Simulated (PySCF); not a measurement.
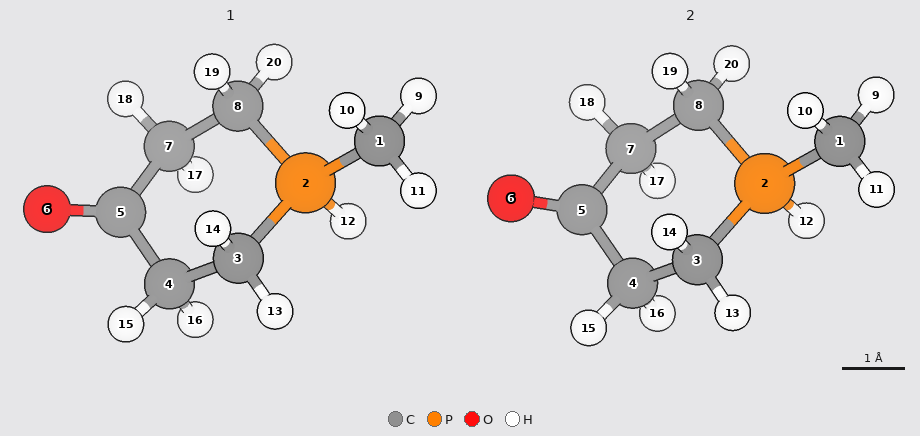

Two geometries of C$_{6}$H$_{12}$OP (charge +1), drawn at one scale. One is the start of a relaxation, the other its converged end. Style: ball-and-stick. Shown at a tilt.

Theory: PBE0-D3(BJ)/def2-SVP geometry optimisation, gas phase (PySCF). 

Which geometry has the lower energy?

Structure 1 is the relaxed one. The start comes from GFN2-xTB. Its atoms were then displaced at random by about 0.01 Å. After 5 geometry steps the energy has fallen by 20.4 kJ/mol. The largest move after the best rigid fit is that of O6, 0.35 Å. By element the largest moves are O 0.35 Å, H 0.12 Å, C 0.09 Å, P 0.02 Å. Among the contacts that change: C3–C4 1.483 → 1.534 Å, P2–H12 1.370 → 1.413 Å, C1–H11 1.059 → 1.100 Å, C1–P2 1.827 → 1.794 Å. Bond angles that change, for instance: C4–C5–C7 113.6° → 117.0°, H9–C1–H11 112.3° → 109.2°, P2–C8–H20 112.1° → 109.5°. Cost: 100 s on 1 thread of Arm Neoverse V1, with other jobs on the host.
